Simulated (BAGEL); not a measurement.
**quartet [CrCl2]+: a chain of runs**

Aim: a series of 11 runs (ROHF/cc-pVDZ, ROHF/cc-pV(D+d)Z, ROHF/cc-pVTZ, ROHF/cc-pV(T+d)Z, ROHF/cc-pVQZ, ROHF/cc-pV(Q+d)Z) of Cl2Cr. 

The calculation is run with BAGEL 1.2.2.

3 further runs of the same task are left out: 3 set aside as unsound or not needed.

## (1) The structure to begin with

[CrCl2]+ has 3 atoms, charge +1, and is taken as a quartet. As SMILES of the parent species, `[Cl][Cr][Cl]`. Geometry: a GFN2-xTB relaxation, a rough one for these elements and not checked as a minimum. That shape belongs to the parent species and isn't relaxed for this state.

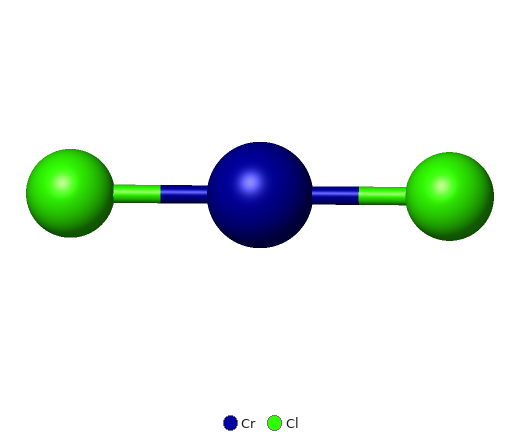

The structure, seen from a chosen angle (chromium blue, chlorine green).

## (2) A single-point energy at ROHF/cc-pVDZ (density fitting with tzvpp-jkfit, property ionisation energy) (run 1)

hf.json reads:

```json
{ "bagel" : [

{
  "title" : "molecule",
  "basis" : "cc-pvdz.json",
  "df_basis" : "tzvpp-jkfit",
  "angstrom" : true,
  "geometry" : [
    { "atom" : "Cr", "xyz" : [    0.000530,    0.000300,    0.000020 ] },
    { "atom" : "Cl", "xyz" : [   -0.015450,   -0.019270,    2.075180 ] },
    { "atom" : "Cl", "xyz" : [    0.014920,    0.018970,   -2.075210 ] }
  ]
},
{
  "title" : "rohf",
  "charge" : 1,
  "nopen" : 3
},
{
  "title" : "print",
  "file" : "orbitals.molden",
  "orbitals" : true
}

]}
```

The basis set cc-pVDZ is read from a file made from the Basis Set Exchange's data (not shown).

On the command line:

```console
BAGEL_NUM_THREADS=1 BAGEL hf.json > hf.out
```

The log of the run:

```text
* using 1 threads per process

  ===============================================================
  ===============================================================

  *** Geometry ***

  { "atom" : "Cr", "xyz" : [      0.001002,      0.000567,      0.000038 ] },
  { "atom" : "Cl", "xyz" : [     -0.029196,     -0.036415,      3.921522 ] },
  { "atom" : "Cl", "xyz" : [      0.028195,      0.035848,     -3.921579 ] },

  Number of auxiliary basis functions:      520

  Since a DF basis is specified, we compute 2- and 3-index integrals:
    o Being stored without compression. Storage requirement is 0.026 GB

  Number of basis functions:       79
  Number of electrons      :       58

    * METHOD: MOLECULE                             0.96

  *** Open-shell HF ***

  === Nuclear Repulsion ===
   244.9116788312

      * DIIS with orbital gradients will be used.

  === ROHF iteration (cc-pvdz.json) ===
      0      -1961.96984075          0.01764613           0.38
      1      -1962.00834813          0.02045907           0.37
      2      -1962.01835530          0.01693615           0.40
      3      -1962.06977505          0.00244704           0.36
      4      -1962.07124681          0.00054652           0.41
      5      -1962.07193926          0.00013305           0.34
[... 8 lines of this table left out ...]
     14      -1962.07214510          0.00000001           0.42
     15      -1962.07214511          0.00000000           0.46
    * SCF iteration converged.

    * S^2 (ROHF) is 3.7500

    * Permanent dipole moment:
           (   -0.001621,    -0.000917,    -0.000183) a.u.

    * METHOD: ROHF                                 7.19

    * METHOD: PRINT                                0.03

  ===============================================================
```

Wall time 9 s (1 thread of AMD EPYC (Zen 3), shared host); peak memory 0.12 GiB.

## (3) Quintet neutral CrCl2: a single-point energy at ROHF/cc-pV(D+d)Z (density fitting with tzvpp-jkfit, property ionisation energy) (run 2)

input.json reads:

```json
{ "bagel" : [

{
  "title" : "molecule",
  "basis" : "cc-pv_d+d_z.json",
  "df_basis" : "tzvpp-jkfit",
  "angstrom" : "true",
  "geometry" : [
    { "atom" : "Cr", "xyz" : [    0.000530,    0.000300,    0.000020 ] },
    { "atom" : "Cl", "xyz" : [   -0.015450,   -0.019270,    2.075180 ] },
    { "atom" : "Cl", "xyz" : [    0.014920,    0.018970,   -2.075210 ] }
  ]
},
{ "title" : "rohf", "nopen" : 4 },
{ "title" : "print", "file" : "orbitals.molden", "orbitals" : "true" }

]}
```

The basis set cc-pV(D+d)Z is read from a file made from the Basis Set Exchange's data (not shown).

On the command line:

```console
BAGEL_NUM_THREADS=1 BAGEL input.json > input.out
```

The log of the run:

```text
* using 1 threads per process

  ===============================================================
  ===============================================================

  *** Geometry ***

  { "atom" : "Cr", "xyz" : [      0.001002,      0.000567,      0.000038 ] },
  { "atom" : "Cl", "xyz" : [     -0.029196,     -0.036415,      3.921522 ] },
  { "atom" : "Cl", "xyz" : [      0.028195,      0.035848,     -3.921579 ] },

  Number of auxiliary basis functions:      520

  Since a DF basis is specified, we compute 2- and 3-index integrals:
    o Being stored without compression. Storage requirement is 0.033 GB

  Number of basis functions:       89
  Number of electrons      :       58

    * METHOD: MOLECULE                             0.96

  *** Open-shell HF ***

  === Nuclear Repulsion ===
   244.9116788312

      * DIIS with orbital gradients will be used.

  === ROHF iteration (cc-pv_d+d_z.json) ===
      0      -1962.34774282          0.02011608           0.44
      1      -1962.43573519          0.00981684           0.48
      2      -1962.46336186          0.00735168           0.43
      3      -1962.47468481          0.00152339           0.43
      4      -1962.47652549          0.00044457           0.45
      5      -1962.47714234          0.00021335           0.48
[... 7 lines of this table left out ...]
     13      -1962.47733014          0.00000004           0.40
     14      -1962.47733014          0.00000001           0.43
    * SCF iteration converged.

    * S^2 (ROHF) is 6.0000

    * Permanent dipole moment:
           (   -0.001538,    -0.000870,    -0.000122) a.u.

    * METHOD: ROHF                                 7.56

    * METHOD: PRINT                                0.04

  ===============================================================
```

Run time: 9.3 s. Hardware: 1 thread of AMD EPYC (Zen 3), shared host; peak memory 0.14 GiB.

Runs 3 to 9 aren't shown in full; the table further down has their settings and results.

## (4) Quintet neutral CrCl2: the energy at ROHF/cc-pV(Q+d)Z (density fitting with tzvpp-jkfit, property ionisation energy) (run 10)

calc.json reads:

```json
{ "bagel": [

{
  "title": "molecule",
  "basis": "cc-pv_q+d_z.json",
  "df_basis": "tzvpp-jkfit",
  "angstrom": true,
  "geometry": [
    { "atom": "Cr", "xyz": [    0.000530,    0.000300,    0.000020 ] },
    { "atom": "Cl", "xyz": [   -0.015450,   -0.019270,    2.075180 ] },
    { "atom": "Cl", "xyz": [    0.014920,    0.018970,   -2.075210 ] }
  ]
},
{
  "title": "rohf",
  "nopen": 4
},
{
  "title": "print",
  "file": "orbitals.molden",
  "orbitals": true
}

]}
```

The basis set cc-pV(Q+d)Z is read from a file made from the Basis Set Exchange's data (not shown).

On the command line:

```console
BAGEL_NUM_THREADS=1 BAGEL calc.json > calc.out
```

The log of the run:

```text
* using 1 threads per process

  ===============================================================
  ===============================================================

  *** Geometry ***

  { "atom" : "Cr", "xyz" : [      0.001002,      0.000567,      0.000038 ] },
  { "atom" : "Cl", "xyz" : [     -0.029196,     -0.036415,      3.921522 ] },
  { "atom" : "Cl", "xyz" : [      0.028195,      0.035848,     -3.921579 ] },

  Number of auxiliary basis functions:      520

  Since a DF basis is specified, we compute 2- and 3-index integrals:
    o Being stored without compression. Storage requirement is 0.224 GB

  Number of basis functions:      232
  Number of electrons      :       58

    * METHOD: MOLECULE                             2.93

  *** Open-shell HF ***

  === Nuclear Repulsion ===
   244.9116788312

      * DIIS with orbital gradients will be used.

  === ROHF iteration (cc-pv_q+d_z.json) ===
      0      -1962.19763901          0.01693379           1.62
      1      -1962.16720301          0.02724594           1.64
      2      -1962.19519988          0.02287905           1.63
      3      -1962.50656377          0.00240693           1.71
      4      -1962.51409214          0.00091565           1.60
      5      -1962.51678282          0.00042783           1.67
[... 9 lines of this table left out ...]
     15      -1962.51801636          0.00000002           1.80
     16      -1962.51801636          0.00000001           1.81
    * SCF iteration converged.

    * S^2 (ROHF) is 6.0000

    * Permanent dipole moment:
           (   -0.001475,    -0.000834,    -0.000122) a.u.

    * METHOD: ROHF                                31.37

    * METHOD: PRINT                                0.32

  ===============================================================
```

Wall time 36 s (1 thread of AMD EPYC (Zen 3), shared host); peak memory 0.42 GiB.

## (5) A single-point energy at ROHF/cc-pV(Q+d)Z (density fitting with tzvpp-jkfit, property ionisation energy) (run 11)

input.json, as its differences from that of step 3:

```diff
@@ -4,3 +4,3 @@
   "title" : "molecule",
-  "basis" : "cc-pv_d+d_z.json",
+  "basis" : "cc-pv_q+d_z.json",
   "df_basis" : "tzvpp-jkfit",
@@ -13,3 +13,3 @@
 },
-{ "title" : "rohf", "nopen" : 4 },
+{ "title" : "rohf", "charge" : 1, "nopen" : 3 },
 { "title" : "print", "file" : "orbitals.molden", "orbitals" : "true" }
```

The basis set cc-pV(Q+d)Z is read from a file made from the Basis Set Exchange's data (not shown).

On the command line:

```console
BAGEL_NUM_THREADS=1 BAGEL input.json > input.out
```

The log of the run:

```text
* using 1 threads per process

  ===============================================================
  ===============================================================

  *** Geometry ***

  { "atom" : "Cr", "xyz" : [      0.001002,      0.000567,      0.000038 ] },
  { "atom" : "Cl", "xyz" : [     -0.029196,     -0.036415,      3.921522 ] },
  { "atom" : "Cl", "xyz" : [      0.028195,      0.035848,     -3.921579 ] },

  Number of auxiliary basis functions:      520

  Since a DF basis is specified, we compute 2- and 3-index integrals:
    o Being stored without compression. Storage requirement is 0.224 GB

  Number of basis functions:      232
  Number of electrons      :       58

    * METHOD: MOLECULE                             2.95

  *** Open-shell HF ***

  === Nuclear Repulsion ===
   244.9116788312

      * DIIS with orbital gradients will be used.

  === ROHF iteration (cc-pv_q+d_z.json) ===
      0      -1961.41662037          0.02995452           1.80
      1      -1952.06927136          0.15071900           1.58
      2      -1909.99100166          0.19364451           1.71
      3      -1950.09451720          0.14222248           1.75
      4      -1956.38259714          0.10493149           1.65
      5      -1960.53700073          0.04745969           1.58
[... 31 lines of this table left out ...]
     37      -1962.13275768          0.00000001           2.27
     38      -1962.13275768          0.00000001           2.34
    * SCF iteration converged.

    * S^2 (ROHF) is 3.7500

    * Permanent dipole moment:
           (   -0.001514,    -0.000857,    -0.000178) a.u.

    * METHOD: ROHF                                74.81

    * METHOD: PRINT                                0.42

  ===============================================================
```

Run time: 79 s. Hardware: 1 thread of AMD EPYC (Zen 3), shared host; peak memory 0.42 GiB.

## (6) The series

```tsv
run	level	integral approximation	partner	energy (Eh)	⟨S²⟩	wall time
1	ROHF/cc-pVDZ (density fitting with tzvpp-jkfit, property ionisation energy)	tzvpp-jkfit	cation	-1962.072145	3.750	9 s
2	ROHF/cc-pV(D+d)Z (density fitting with tzvpp-jkfit, property ionisation energy)	tzvpp-jkfit	base	-1962.477330	6.000	9.3 s
3	ROHF/cc-pV(D+d)Z (density fitting with tzvpp-jkfit, property ionisation energy)	tzvpp-jkfit	cation	-1962.074440	3.750	9.6 s
4	ROHF/cc-pVTZ (density fitting with tzvpp-jkfit, property ionisation energy)	tzvpp-jkfit	base	-1962.508285	6.000	19 s
5	ROHF/cc-pVTZ (density fitting with tzvpp-jkfit, property ionisation energy)	tzvpp-jkfit	cation	-1962.120102	3.750	17 s
6	ROHF/cc-pV(T+d)Z (density fitting with tzvpp-jkfit, property ionisation energy)	tzvpp-jkfit	base	-1962.509236	6.000	20 s
7	ROHF/cc-pV(T+d)Z (density fitting with tzvpp-jkfit, property ionisation energy)	tzvpp-jkfit	cation	-1962.121654	3.750	20 s
8	ROHF/cc-pVQZ (density fitting with qzvpp-jkfit, property ionisation energy)	qzvpp-jkfit	base	-1962.517461	6.000	37 s
9	ROHF/cc-pVQZ (density fitting with qzvpp-jkfit, property ionisation energy)	qzvpp-jkfit	cation	-1962.131893	3.750	2 min
10	ROHF/cc-pV(Q+d)Z (density fitting with tzvpp-jkfit, property ionisation energy)	tzvpp-jkfit	base	-1962.518016	6.000	36 s
11	ROHF/cc-pV(Q+d)Z (density fitting with tzvpp-jkfit, property ionisation energy)	tzvpp-jkfit	cation	-1962.132758	3.750	79 s
```

## (7) What came out

| quantity | value |
| --- | --- |
| run 11, ROHF/cc-pV(Q+d)Z: total energy | -1962.13276 Eh |
| run 11, ROHF/cc-pV(Q+d)Z: ⟨S²⟩ | 3.750 |
| vertical ionisation energy (to the quartet cation), ROHF/cc-pV(D+d)Z | 10.963 eV |
| vertical ionisation energy (to the quartet cation), ROHF/cc-pVTZ | 10.563 eV |
| vertical ionisation energy (to the quartet cation), ROHF/cc-pV(T+d)Z | 10.547 eV |
| vertical ionisation energy (to the quartet cation), ROHF/cc-pVQZ | 10.492 eV |
| vertical ionisation energy (to the quartet cation), ROHF/cc-pV(Q+d)Z | 10.483 eV |

**Reading.** At ROHF/cc-pV(D+d)Z: the vertical ionisation energy comes to 10.96 eV (1058 kJ/mol). At ROHF/cc-pVTZ: removing an electron at fixed nuclei costs 10.56 eV (244 kcal/mol). At ROHF/cc-pV(T+d)Z: removing an electron at fixed nuclei costs 10.55 eV (1018 kJ/mol). At ROHF/cc-pVQZ: the vertical ionisation energy comes to 10.49 eV (1012 kJ/mol). At ROHF/cc-pV(Q+d)Z: removing an electron at fixed nuclei costs 10.48 eV (242 kcal/mol). All runs together took 6.3 min, the longest 2 min.
